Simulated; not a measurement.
# Cs3Rh: one candidate structure, part 2 of 4

Aim: relax Cs3Rh from this start, A15 type (Pm-3n, No. 223), and see where it ends.

DFT PBE, scalar-relativistic, plane waves, PAW.

### Step 3. The relaxation (candidate A)

Input file input.yaml:

```yaml
crystal:
  lattice:
    - [6.7625566813, 0.0, 0.0]
    - [0.0, 6.7625566813, 0.0]
    - [0.0, 0.0, 6.7625566813]
  atoms:
    - { symbol: Cs, position: [0.0, 0.5, 0.25] }
    - { symbol: Cs, position: [0.0, 0.5, 0.75] }
    - { symbol: Cs, position: [0.25, 0.0, 0.5] }
    - { symbol: Cs, position: [0.75, 0.0, 0.5] }
    - { symbol: Cs, position: [0.5, 0.75, 0.0] }
    - { symbol: Cs, position: [0.5, 0.25, 0.0] }
    - { symbol: Rh, position: [0.0, 0.0, 0.0] }
    - { symbol: Rh, position: [0.5, 0.5, 0.5] }
basis:
  ecutwfc: 420
kpoints:
  mp_grid: { grid: [6, 6, 6] }
hamiltonian:
  xc: pbe
scf:
  occupations: { method: gaussian, width: 0.01 }
output:
  forces: true
  stress: true
  eigenvalues: true
relax:
  adjacent_minimum: "off"
  f_tol: 0.01
  max_steps: 80
  cell: { stress_tol: 0.05 }
```

Launch:

```sh
$ dft run input.yaml --threads 1 --pin off --max-ram 2560MiB --backend cpu --events-out ev --progress --plain --runs-dir out
```

Output:

```text
Warning: RAYON_NUM_THREADS=1 ignored (pool sized by the plan → 1); use --threads N
Engine: dft, aarch64-unknown-linux-gnu
Pseudopotentials: kind: paw
Pseudopotential: Cs, paw, valence charge 9, recommended cutoff 420 eV (normal), Cs.paw
Pseudopotential: Rh, paw, valence charge 17, recommended cutoff 420 eV (normal), Rh.paw
Functional definition: PBE
  parameter kappa = 0.804
  parameter beta = 0.06672455060314922
  exchange = pbe_x(kappa = kappa, mu = beta*pi^2/3)
  correlation = pbe_c(beta = beta)
Crystal: 8 atoms, lattice volume = 309.266 Å³
Basis set: ecut = 420 eV, 6031 PW (Γ), exchange–correlation on 96×96×96 points (8 copies of the dense FFT grid, shifted against one another)
Bands: 53, of which v1, the nominal top of the filled ones, is band 44 counted from 1 (43 counted from 0)
Symmetry: 48 space group operations
Space group: Pm-3n (ITA 223), of the structure as read, at distance tolerance 6.8e-5 Å
k-points: 20 of 216
Non-local potential: Cs, projectors of the file, l = 0: 3, l = 1: 2, l = 2: 2, l = 3: 2
Non-local potential: Rh, projectors of the file, l = 0: 3, l = 1: 2, l = 2: 2, l = 3: 1
PAW form: soft (Blöchl's): semilocal exchange-correlation on the pseudo side does not see the compensation charge
PAW one-centre angular grid: Cs, 194 points (default); XC on 64 Gauss nodes
PAW one-centre angular grid: Rh, 590 points (default); XC on 64 Gauss nodes
Initial density: superposition of atomic densities (neutral atoms: chi_scale 0, normalization atom), corrected by the library's trained network
Initial wavefunctions: pseudopotential atomic-orbital guess
Functional: x = pbe(κ = 0.804, μ = 0.2195149727645171), c = pbe(β = 0.06672455060314922)
SCF iter   1: F=—  HF=-46824.981705 eV  |F-HF|=—  |Δ(HF+E_count)|=         —  Δρ=2.44e-3  dr2=3.36e-2  ethr=1.77e-3  ⟨swp⟩=10.8  Hψ=5151  notcnv=0  defer=1
preconditioner: auto → Resta (q_TF=auto, 2.213 Å⁻¹)  ε∞=5.4  [insulator: Δε(μ)=0.234 eV  Ē_g=7.826 eV  σ=0.010 eV  W_gap=1.00  n_scr=56 (ndim 8)  ℏωp=16.4 eV  f_vac=0.000  D(μ)=0.00/eV (n_scr^D=0)  ε∞_Penn≈5.4]
SCF iter   2: F=—  HF=-46824.991802 eV  |F-HF|=—  |Δ(HF+E_count)|=   1.01e-2  Δρ=1.47e-3  dr2=4.07e-3  ethr=3.81e-5  ⟨swp⟩=2.6  Hψ=2103  notcnv=0  defer=50
SCF iter   3: F=—  HF=-46824.992329 eV  |F-HF|=—  |Δ(HF+E_count)|=   5.28e-4  Δρ=6.85e-4  dr2=2.39e-3  ethr=4.62e-6  ⟨swp⟩=2.0  Hψ=1652  notcnv=0  defer=64
SCF iter   4: F=—  HF=-46824.992798 eV  |F-HF|=—  |Δ(HF+E_count)|=   4.68e-4  Δρ=3.44e-4  dr2=8.19e-4  ethr=2.71e-6  ⟨swp⟩=2.8  Hψ=1717  notcnv=0  defer=64
SCF iter   5: F=—  HF=-46824.992785 eV  |F-HF|=—  |Δ(HF+E_count)|=   1.31e-5  Δρ=1.64e-4  dr2=1.81e-4  ethr=9.30e-7  ⟨swp⟩=1.4  Hψ=1009  notcnv=0  defer=64
SCF iter   6: F=—  HF=-46824.992775 eV  |F-HF|=—  |Δ(HF+E_count)|=   9.23e-6  Δρ=1.51e-5  dr2=1.67e-6  ethr=2.06e-7  ⟨swp⟩=2.0  Hψ=1191  notcnv=0  defer=64
SCF iter   7: F=—  HF=-46824.992640 eV  |F-HF|=—  |Δ(HF+E_count)|=   1.35e-4  Δρ=7.63e-6  dr2=3.78e-7  ethr=1.90e-9  ⟨swp⟩=2.5  Hψ=1734  notcnv=0  defer=64
SCF iter   8: F=-46824.992640 eV  HF=-46824.992640 eV  |F-HF|=4.79e-8  |Δ(HF+E_count)|=   1.54e-8  Δρ=2.96e-6  dr2=5.80e-8  ethr=1.14e-10  ⟨swp⟩=14.6  Hψ=4685  notcnv=0
SCF 1 converged in 8 iterations: F = -46824.992640 eV  dr2 = 5.80e-8
relax step   1: F+E_penalty+E_count = -46824.99263989 eV  Δ(F+E_penalty+E_count) = +0.000e0 eV  max|allowed force component| = 2.638e-18 eV/Å  Δτ_max = 0.0000 Å  P = +1.540 GPa  Ω = 309.266 Å³  (8 SCF iters, dr2 threshold 1.00e-7 eV, accepted)
Crystal: 8 atoms, lattice volume = 323.862 Å³
Basis set: ecut = 420 eV, 6355 PW (Γ), exchange–correlation on 96×96×96 points (8 copies of the dense FFT grid, shifted against one another)
Initial density: handed on by an earlier stage of this run
Initial wavefunctions: those handed on with the density
iter 1 solved again at ethr=3.86e-4 eV; its pass at ethr=3.10e-3 eV (dr2=3.40e-1 eV) is discarded
SCF iter   1: F=—  HF=-46825.133805 eV  |F-HF|=—  |Δ(HF+E_count)|=         —  Δρ=7.20e-3  dr2=3.66e-1  ethr=3.86e-4  ⟨swp⟩=1.4  Hψ=4882  notcnv=0
preconditioner: auto → Resta (q_TF=auto, 2.196 Å⁻¹)  ε∞=5.2  [insulator: Δε(μ)=0.310 eV  Ē_g=7.806 eV  σ=0.010 eV  W_gap=1.00  n_scr=56 (ndim 8)  ℏωp=16.0 eV  f_vac=0.000  D(μ)=0.00/eV (n_scr^D=0)  ε∞_Penn≈5.2]
SCF iter   2: F=—  HF=-46825.101646 eV  |F-HF|=—  |Δ(HF+E_count)|=   3.22e-2  Δρ=1.27e-3  dr2=1.18e-2  ethr=3.86e-4  ⟨swp⟩=2.0  Hψ=1325  notcnv=0
SCF iter   3: F=—  HF=-46825.101119 eV  |F-HF|=—  |Δ(HF+E_count)|=   5.27e-4  Δρ=4.36e-4  dr2=3.83e-4  ethr=1.34e-5  ⟨swp⟩=2.6  Hψ=1483  notcnv=0
SCF iter   4: F=—  HF=-46825.101035 eV  |F-HF|=—  |Δ(HF+E_count)|=   8.41e-5  Δρ=1.42e-4  dr2=1.30e-4  ethr=4.35e-7  ⟨swp⟩=2.0  Hψ=1898  notcnv=0
SCF iter   5: F=—  HF=-46825.101034 eV  |F-HF|=—  |Δ(HF+E_count)|=   1.19e-6  Δρ=3.13e-5  dr2=7.56e-6  ethr=1.47e-7  ⟨swp⟩=2.0  Hψ=1246  notcnv=0
SCF iter   6: F=—  HF=-46825.101034 eV  |F-HF|=—  |Δ(HF+E_count)|=   4.64e-7  Δρ=1.13e-5  dr2=1.11e-6  ethr=9.09e-10  ⟨swp⟩=8.4  Hψ=4811  notcnv=0
SCF iter   7: F=-46825.101034 eV  HF=-46825.101034 eV  |F-HF|=6.11e-8  |Δ(HF+E_count)|=   2.38e-8  Δρ=3.17e-6  dr2=7.10e-8  ethr=9.09e-10  ⟨swp⟩=4.0  Hψ=2950  notcnv=0
SCF 2 converged in 7 iterations: F = -46825.101034 eV  dr2 = 7.10e-8
relax step   2: F+E_penalty+E_count = -46825.10103415 eV  Δ(F+E_penalty+E_count) = -1.084e-1 eV  max|allowed force component| = 1.950e-17 eV/Å  Δτ_max = 0.0000 Å  P = +0.880 GPa  Ω = 323.862 Å³  energy of the carried Pulay correction = -5.428e-4 eV  (7 SCF iters, dr2 threshold 8.00e-7 eV, accepted)
Crystal: 8 atoms, lattice volume = 345.577 Å³
Basis set: ecut = 420 eV, 6763 PW (Γ), exchange–correlation on 96×96×96 points (8 copies of the dense FFT grid, shifted against one another)
iter 1 solved again at ethr=8.56e-4 eV; its pass at ethr=3.10e-3 eV (dr2=7.54e-1 eV) is discarded
SCF iter   1: F=—  HF=-46825.237472 eV  |F-HF|=—  |Δ(HF+E_count)|=         —  Δρ=1.03e-2  dr2=8.11e-1  ethr=8.56e-4  ⟨swp⟩=1.4  Hψ=4895  notcnv=0
eigensolver tolerance schedule calibrated: the retry pair's looser diagonalisation under-reported the residual by θ = 0.07 (0.13/decade); ethr = c·dr2/N_el runs at the constant in force after the calibration composes with the one it found (an armed cap, an earlier calibration), c = 6.2e-2
preconditioner: auto → Resta (q_TF=auto, 2.172 Å⁻¹)  ε∞=5.0  [insulator: Δε(μ)=0.307 eV  Ē_g=7.760 eV  σ=0.010 eV  W_gap=1.00  n_scr=56 (ndim 8)  ℏωp=15.5 eV  f_vac=0.000  D(μ)=0.00/eV (n_scr^D=0)  ε∞_Penn≈5.0]
SCF iter   2: F=—  HF=-46825.168477 eV  |F-HF|=—  |Δ(HF+E_count)|=   6.90e-2  Δρ=1.65e-3  dr2=2.04e-2  ethr=5.74e-4  ⟨swp⟩=2.0  Hψ=1387  notcnv=0
SCF iter   3: F=—  HF=-46825.167646 eV  |F-HF|=—  |Δ(HF+E_count)|=   8.31e-4  Δρ=5.95e-4  dr2=7.40e-4  ethr=1.45e-5  ⟨swp⟩=3.0  Hψ=1571  notcnv=0  defer=9
SCF iter   4: F=—  HF=-46825.167601 eV  |F-HF|=—  |Δ(HF+E_count)|=   4.51e-5  Δρ=1.83e-4  dr2=2.25e-4  ethr=5.24e-7  ⟨swp⟩=2.0  Hψ=2057  notcnv=0  defer=14
SCF iter   5: F=—  HF=-46825.167610 eV  |F-HF|=—  |Δ(HF+E_count)|=   8.38e-6  Δρ=4.74e-5  dr2=2.14e-5  ethr=1.59e-7  ⟨swp⟩=2.0  Hψ=1271  notcnv=0  defer=14
SCF iter   6: F=—  HF=-46825.167611 eV  |F-HF|=—  |Δ(HF+E_count)|=   1.08e-6  Δρ=1.84e-5  dr2=3.30e-6  ethr=1.52e-8  ⟨swp⟩=2.0  Hψ=1215  notcnv=0  defer=14
SCF iter   7: F=-46825.167611 eV  HF=-46825.167611 eV  |F-HF|=1.62e-7  |Δ(HF+E_count)|=   7.04e-8  Δρ=4.50e-6  dr2=1.86e-7  ethr=5.66e-10  ⟨swp⟩=8.7  Hψ=3999  notcnv=0
SCF 3 converged in 7 iterations: F = -46825.167611 eV  dr2 = 1.86e-7
relax step   3: F+E_penalty+E_count = -46825.16761058 eV  Δ(F+E_penalty+E_count) = -6.658e-2 eV  max|allowed force component| = 1.760e-17 eV/Å  Δτ_max = 0.0000 Å  P = +0.157 GPa  Ω = 345.577 Å³  energy of the carried Pulay correction = -1.306e-3 eV  (7 SCF iters, dr2 threshold 8.00e-7 eV, accepted)
Crystal: 8 atoms, lattice volume = 350.700 Å³
Basis set: ecut = 420 eV, 6859 PW (Γ), exchange–correlation on 96×96×96 points (8 copies of the dense FFT grid, shifted against one another)
iter 1 solved again at ethr=4.96e-5 eV; its pass at ethr=3.10e-3 eV (dr2=4.36e-2 eV) is discarded
SCF iter   1: F=—  HF=-46825.174111 eV  |F-HF|=—  |Δ(HF+E_count)|=         —  Δρ=2.46e-3  dr2=4.75e-2  ethr=4.96e-5  ⟨swp⟩=2.1  Hψ=4737  notcnv=0
preconditioner: auto → Resta (q_TF=auto, 2.167 Å⁻¹)  ε∞=5.0  [insulator: Δε(μ)=0.133 eV  Ē_g=7.705 eV  σ=0.010 eV  W_gap=1.00  n_scr=56 (ndim 8)  ℏωp=15.4 eV  f_vac=0.000  D(μ)=0.00/eV (n_scr^D=0)  ε∞_Penn≈5.0]
SCF iter   2: F=—  HF=-46825.170499 eV  |F-HF|=—  |Δ(HF+E_count)|=   3.61e-3  Δρ=5.71e-4  dr2=2.84e-3  ethr=4.96e-5  ⟨swp⟩=1.9  Hψ=1173  notcnv=0
SCF iter   3: F=—  HF=-46825.170435 eV  |F-HF|=—  |Δ(HF+E_count)|=   6.36e-5  Δρ=1.62e-4  dr2=8.19e-5  ethr=3.22e-6  ⟨swp⟩=2.0  Hψ=1238  notcnv=0
SCF iter   4: F=—  HF=-46825.170350 eV  |F-HF|=—  |Δ(HF+E_count)|=   8.56e-5  Δρ=6.38e-5  dr2=2.64e-5  ethr=9.31e-8  ⟨swp⟩=3.0  Hψ=1938  notcnv=0
SCF iter   5: F=—  HF=-46825.170258 eV  |F-HF|=—  |Δ(HF+E_count)|=   9.15e-5  Δρ=8.45e-6  dr2=3.34e-7  ethr=3.00e-8  ⟨swp⟩=2.0  Hψ=1231  notcnv=0
SCF iter   6: F=—  HF=-46825.170258 eV  |F-HF|=—  |Δ(HF+E_count)|=   2.21e-7  Δρ=4.62e-6  dr2=1.32e-7  ethr=7.04e-11  ⟨swp⟩=8.3  Hψ=4850  notcnv=0
SCF iter   7: F=-46825.170258 eV  HF=-46825.170258 eV  |F-HF|=1.68e-8  |Δ(HF+E_count)|=   1.07e-8  Δρ=1.94e-6  dr2=2.19e-8  ethr=7.04e-11  ⟨swp⟩=4.2  Hψ=3161  notcnv=0
SCF 4 converged in 7 iterations: F = -46825.170258 eV  dr2 = 2.19e-8
relax step   4: F+E_penalty+E_count = -46825.17025821 eV  Δ(F+E_penalty+E_count) = -2.648e-3 eV  max|allowed force component| = 1.198e-17 eV/Å  Δτ_max = 0.0000 Å  P = +0.021 GPa  Ω = 350.700 Å³  energy of the carried Pulay correction = -1.478e-3 eV  (7 SCF iters, dr2 threshold 6.20e-8 eV, accepted)
Initial wavefunctions: pseudopotential atomic-orbital guess (no wavefunctions were taken with the density)
iter 1 solved again at ethr=2.54e-5 eV; its pass at ethr=3.10e-3 eV (dr2=2.23e-2 eV) is discarded
SCF iter   1: F=—  HF=-46825.156440 eV  |F-HF|=—  |Δ(HF+E_count)|=         —  Δρ=4.87e-4  dr2=9.03e-5  ethr=2.54e-5  ⟨swp⟩=3.5  Hψ=7585  notcnv=0
eigensolver tolerance schedule: the retry pair's looser diagonalisation over-reported the residual by 246.30 of it (diagonalisation noise at an unbounded share of the residual, at the tolerance the schedule requests for it); recorded, not acted on — ethr = c·dr2/N_el stays at c = 1.0e-1
preconditioner: auto → Resta (q_TF=auto, 2.167 Å⁻¹)  ε∞=5.0  [insulator: Δε(μ)=0.090 eV  Ē_g=7.696 eV  σ=0.010 eV  W_gap=1.00  n_scr=56 (ndim 8)  ℏωp=15.4 eV  f_vac=0.000  D(μ)=0.00/eV (n_scr^D=0)  ε∞_Penn≈5.0]
SCF iter   2: F=—  HF=-46825.167587 eV  |F-HF|=—  |Δ(HF+E_count)|=   1.11e-2  Δρ=2.45e-4  dr2=1.74e-5  ethr=1.03e-7  ⟨swp⟩=2.4  Hψ=1804  notcnv=0
SCF iter   3: F=—  HF=-46825.170555 eV  |F-HF|=—  |Δ(HF+E_count)|=   2.97e-3  Δρ=1.10e-4  dr2=5.79e-6  ethr=1.98e-8  ⟨swp⟩=2.2  Hψ=1503  notcnv=0
SCF iter   4: F=—  HF=-46825.171584 eV  |F-HF|=—  |Δ(HF+E_count)|=   1.03e-3  Δρ=4.39e-6  dr2=3.57e-8  ethr=6.58e-9  ⟨swp⟩=2.0  Hψ=1252  notcnv=0
SCF iter   5: F=—  HF=-46825.171585 eV  |F-HF|=—  |Δ(HF+E_count)|=   1.04e-6  Δρ=7.62e-7  dr2=4.45e-9  ethr=4.05e-11  ⟨swp⟩=2.5  Hψ=1795  notcnv=0
SCF iter   6: F=—  HF=-46825.171585 eV  |F-HF|=—  |Δ(HF+E_count)|=   3.42e-9  Δρ=7.81e-7  dr2=4.68e-9  ethr=5.06e-12  ⟨swp⟩=2.0  Hψ=1660  notcnv=0
SCF iter   7: F=-46825.171585 eV  HF=-46825.171585 eV  |F-HF|=2.18e-11  |Δ(HF+E_count)|=  2.33e-10  Δρ=4.88e-8  dr2=1.97e-11  ethr=1.00e-12  ⟨swp⟩=5.4  Hψ=4557  notcnv=0
SCF 5 converged in 7 iterations: F = -46825.171585 eV  dr2 = 1.97e-11
relax step   5: F+E_penalty+E_count = -46825.17158521 eV  Δ(F+E_penalty+E_count) = -1.327e-3 eV  max|allowed force component| = 1.059e-17 eV/Å  Δτ_max = 0.0000 Å  P = +0.025 GPa  Ω = 350.700 Å³  stress off target by 2.47e-2 GPa  SCF on the basis re-selected at this cell (its energy is not comparable with the rows above)  (7 SCF iters)
basis re-selected at this cell: Δ(F+E_penalty+E_count) = -1.327e-3 eV, ΔP = +0.004 GPa vs the last step (what re-selecting the basis moved, of the pressure what is left beyond the Pulay correction that the steps carried, after the strain that the cell walked since its last selection, with what the two solves' SCF thresholds leave and, on support functions, any second-order correction that the steps lacked; it is no measure of the basis error at this ecutwfc). This SCF's stress stands 2.47e-2 GPa from its target on what of the cell is left free (relax.cell.stress_tol is 5.00e-2 GPa) and its largest allowed force component is 1.06e-17 eV/Å (relax.f_tol is 1.00e-2 eV/Å): within both
SCF converged after 7 iterations
Free energy (F): -46825.171585 eV
Harris-Foulkes:  -46825.171585 eV  (|F-HF|=2.18e-11)
Internal energy: -46825.171585 eV  (E = F + TS)
E sigma→0 (E₀):  -46825.171585 eV
Fermi energy:    7.319515 eV
--- Per-component energies (eV) ---
  E_band       = -840.066457
  E_kinetic    = 2008.230229
  E_local      = -7610.980952  (includes V_loc(G=0)·N_el)
  E_nonlocal   = 903.988169
  E_hartree    = 2923.322861
  E_xc         = -1486.608586
  E_vxc        = -1311.725717  (∫ρ·V_xc dr)
  E_paw        = -37580.099255  (= ΣΔE_a)
  E_vpaw       = -676.225939  (= ΣTr[D̂ρ^β])
  E_aug_tail   = 0.001786  (compensation charges beyond the density's cutoff)
  E_ewald      = -5983.025837
  E_smearing   = -0.000000  (= −TS)
  E_closure    = 0.000000  (closes the sum)
  Σ components = -46825.171585   (vs F -46825.171585, Δ=0.00e0)
--- Forces (eV/Å), atoms counted from 1 ---
  atom   1  Cs    -0.00000000    -0.00000000     0.00000000
  atom   2  Cs     0.00000000     0.00000000    -0.00000000
  atom   3  Cs     0.00000000    -0.00000000     0.00000000
  atom   4  Cs    -0.00000000     0.00000000    -0.00000000
  atom   5  Cs     0.00000000     0.00000000     0.00000000
  atom   6  Cs     0.00000000     0.00000000    -0.00000000
  atom   7  Rh    -0.00000000     0.00000000    -0.00000000
  atom   8  Rh     0.00000000     0.00000000     0.00000000
  max |Σ_I F_I| component: 7.44e-18 eV/Å
--- Stress (GPa, compression-positive) ---
        0.024687       0.000000       0.000000
        0.000000       0.024687      -0.000000
        0.000000      -0.000000       0.024687
  P = ⅓ Tr σ = 0.0247 GPa (0.247 kbar)
--- Band table (eV; the first three rows and the last of 20) ---
  k-point 0: bands = ["-68.7774", "-68.7774", "-36.7183", "-36.7183", "-36.7183", "-36.7183", "-36.7183", "-36.7183", "-16.1582", "-16.0356", "-16.0356", "-15.7451", "-15.7451", "-15.7451", "-4.1709", "-4.1709", "-3.9183", "-3.2593", "-3.2593", "-3.2593", "-2.6365", "-2.6365", "-2.6365", "-2.5438", "-2.5438", "-2.5438", "-2.4106", "-2.4106", "-2.4106", "-1.7293", "-1.7293", "-1.7293", "5.3192", "6.5190", "6.9674", "6.9674", "7.1756", "7.1756", "7.1756", "7.2320", "7.2320", "7.2760", "7.2760", "7.2760", "7.9697", "7.9697", "7.9697", "8.6526", "8.6526", "8.6526", "9.0974", "9.1050", "9.1050"]
  k-point 1: bands = ["-68.7774", "-68.7774", "-36.7183", "-36.7183", "-36.7183", "-36.7183", "-36.7183", "-36.7183", "-16.1465", "-16.0420", "-16.0211", "-15.7679", "-15.7451", "-15.7451", "-4.1651", "-4.1118", "-3.8693", "-3.2568", "-3.2568", "-3.2040", "-2.6799", "-2.6799", "-2.6220", "-2.5917", "-2.4854", "-2.4854", "-2.4275", "-2.4275", "-2.4264", "-1.9297", "-1.7303", "-1.7303", "5.4667", "6.4439", "6.9492", "7.0245", "7.1337", "7.1337", "7.1774", "7.1968", "7.2143", "7.2597", "7.2597", "7.2613", "8.0798", "8.0798", "8.2360", "8.2911", "8.7386", "8.7386", "8.9397", "9.2921", "9.4310"]
  k-point 2: bands = ["-68.7774", "-68.7774", "-36.7183", "-36.7183", "-36.7183", "-36.7183", "-36.7183", "-36.7183", "-16.1184", "-16.0602", "-15.9765", "-15.8285", "-15.7451", "-15.7451", "-4.1481", "-4.0928", "-3.5658", "-3.2528", "-3.2528", "-3.0646", "-2.7207", "-2.7155", "-2.7155", "-2.5819", "-2.4691", "-2.4691", "-2.4690", "-2.4300", "-2.4106", "-2.4106", "-1.7323", "-1.7323", "5.8364", "6.3407", "6.9162", "7.0474", "7.0474", "7.0593", "7.1406", "7.1847", "7.2033", "7.2299", "7.2497", "7.2497", "7.8454", "8.3356", "8.3356", "8.3375", "8.8157", "8.8157", "9.1265", "9.4156", "9.4743"]
  k-point 19: bands = ["-68.7774", "-68.7774", "-36.7183", "-36.7183", "-36.7183", "-36.7183", "-36.7183", "-36.7183", "-15.9168", "-15.9168", "-15.9168", "-15.9168", "-15.9168", "-15.9168", "-3.1588", "-3.1588", "-3.1476", "-3.1476", "-3.1476", "-3.1476", "-3.1476", "-3.1476", "-2.6191", "-2.6191", "-2.6191", "-2.6191", "-2.6191", "-2.6191", "-2.4947", "-2.4947", "-2.4947", "-2.4947", "6.9893", "6.9893", "7.0173", "7.0173", "7.0173", "7.0173", "7.0173", "7.0173", "7.1272", "7.1272", "7.1272", "7.1272", "8.6036", "8.6036", "8.6036", "8.6036", "8.6036", "8.6036", "9.5324", "9.5324", "9.5324"]
--- Relaxed structure (4 steps of the walk, 4 accepted, 1 SCFs on fresh bases) ---
  F+E_penalty+E_count = -46825.17158521 eV   max|allowed force component| = 1.059e-17 eV/Å   (the final SCF, on the basis selected at the relaxed cell)
  cell:  # Å, volume = 350.6996 Å³
    - [7.051991449594003, -7.5432256155166735e-34, 1.2839532962581571e-33]
    - [-7.543225615516674e-34, 7.051991449594003, -6.419766481290786e-35]
    - [1.79753461476142e-33, 0.0, 7.051991449594003]
  atoms:
    - { symbol: Cs, position: [6.223361133137255e-35, 0.5000000000000001, 0.25000000000000006] }
    - { symbol: Cs, position: [6.223361133137258e-35, 0.5000000000000001, 0.75] }
    - { symbol: Cs, position: [0.25000000000000006, 3.541373384266989e-36, 0.5000000000000001] }
    - { symbol: Cs, position: [0.75, -3.578455828081327e-36, 0.5000000000000001] }
    - { symbol: Cs, position: [0.5000000000000001, 0.75, -2.2249466288588366e-36] }
    - { symbol: Cs, position: [0.5000000000000001, 0.25000000000000006, 2.5216061793733617e-36] }
    - { symbol: Rh, position: [4.754896358090419e-35, 1.451777675330395e-35, -1.0383084268007937e-36] }
    - { symbol: Rh, position: [0.5000000000000001, 0.5000000000000001, 0.5000000000000001] }
```

Run time: 1.9 min. Hardware: 1 thread of Arm Neoverse V2, shared host; peak memory 0.66 GiB.

The steps of the relaxation:

```csv
step,E - E(step 1) (eV/cell),largest force component (eV/Å),pressure (GPa),volume (Å³)
1,0.0000,0.0000,1.54,309.27
2,-0.1084,0.0000,0.88,323.86
3,-0.1750,0.0000,0.16,345.58
4,-0.1776,0.0000,0.02,350.70
5,-0.1789,0.0000,0.02,350.70
```

Step 1 is the start. Step 5 repeats the geometry before it on a plane-wave basis chosen anew for that cell, so its energy need not be comparable with the rows above.

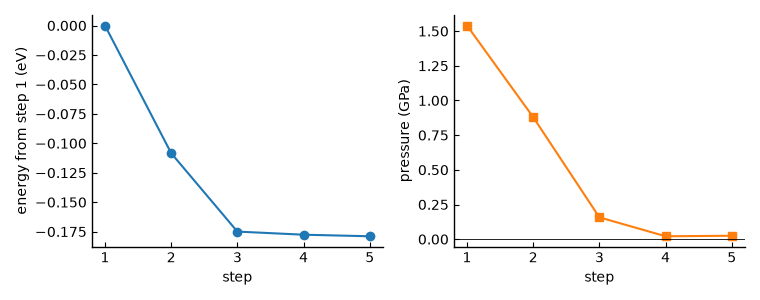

Energy and pressure along the relaxation.

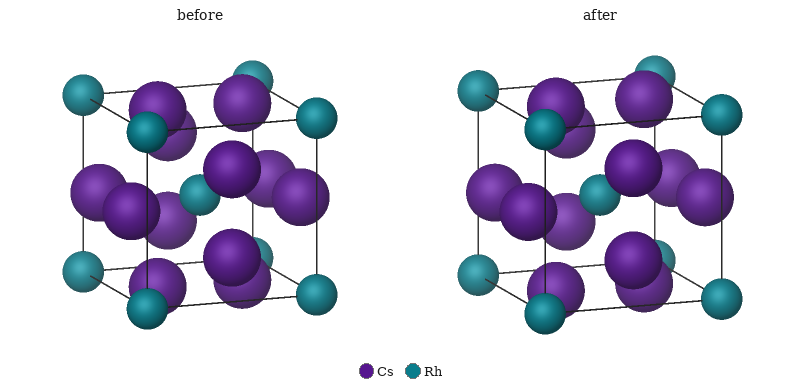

The structure before (left) and after (right) the relaxation, drawn at the same scale.

|  | before | after | change |
| --- | --- | --- | --- |
| a (Å) | 6.763 | 7.052 | +4.3 % |
| b (Å) | 6.763 | 7.052 | +4.3 % |
| c (Å) | 6.763 | 7.052 | +4.3 % |
| volume (Å³/atom) | 38.66 | 43.84 | +13.4 % |
| shortest distance (Å) | 3.381 | 3.526 | +4.3 % |
| space group (0.01 Å) | Pm-3n | Pm-3n | same |

Forces and stress were held to the start's 48 operations: a distortion of lower symmetry was not tested.

(Continued in part 3 of 4.)
